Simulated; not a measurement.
**Single-point calculation of PH$_{3}$**

The run: single-point calculation of PH$_{3}$. Method and program: B3LYP/def2-TZVP, RKS.

The geometry was optimised with r2SCAN/def2-SVP.

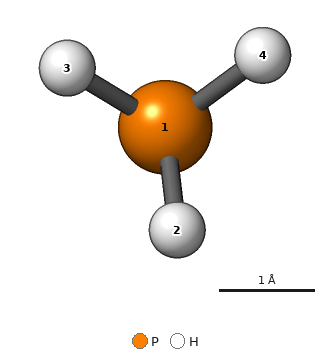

**Figure 1.** The input geometry (ball-and-stick view, seen on its broad side; atoms are numbered from 1 in the order of the input). Bond lengths as drawn: H–P 1.43 Å.

## The input
```yaml
crystal:
  periodic: [false, false, false]
  atoms:
    - symbol: P
      position_ang: [-0.559832, 0.058884, -0.969728]
    - symbol: H
      position_ang: [-1.980467, -0.071125, -1.057028]
    - symbol: H
      position_ang: [-0.346937, -0.828815, -2.069449]
    - symbol: H
      position_ang: [-0.549264, 1.211256, -1.815095]
basis:
  gaussian: {orbitals: def2-TZVP}
hamiltonian: {xc: {name: B3LYP}}
```

Run on 1 thread of Arm Neoverse V2, 24 GiB of memory available, shared host.

Command:
```bash
dft run job.yaml --threads 1 --pin off --max-ram 3480MiB --events-out events.jsonl --progress --plain --runs-dir runs
```

## What the program printed
```
Functional definition: B3LYP
  name "B3LYP"
  parameter a0 = 0.2
  parameter ax = 0.72
  parameter ac = 0.81
  exchange = (1 - a0 - ax)*slater_x + ax*b88_x + a0*exact_x
  correlation = (1 - ac)*vwn_rpa_c + ac*lyp_c
414 factors; their error is unknown
mean field evaluation 1: about -9337.7717 eV, gradient 1.2e1 eV
mean field evaluation 2: about -9338.0491 eV, gradient 9.9e0 eV
mean field evaluation 4: about -9338.2974 eV, gradient 3.0e-1 eV
mean field evaluation 8: about -9338.3026 eV, gradient 9.7e-4 eV
mean field -9338.30259622 eV, -343.1762906823 hartree, gradient 5.6e-5 eV, S^2 0.000000; 0 other end points of the search recorded, 0 dependent functions left out
reference -9338.30279308 eV, -343.1762979167 hartree; 9, 9 occupied and 46, 46 virtual orbitals, 414 factors
Total energy: -9338.30279308 eV, -343.1762979167 hartree
```

## Key numbers

- outcome: converged
- total energy: −343.176298 hartree
- basis functions: 55
- SCF solution under orbital rotations: stable
- peak memory: 0.083 GiB

Time and hardware: the run behind this (4 atoms in its input) took 0.38 s on one thread of Arm Neoverse V2. The machine was shared, so the time is rough. The program was a development build.
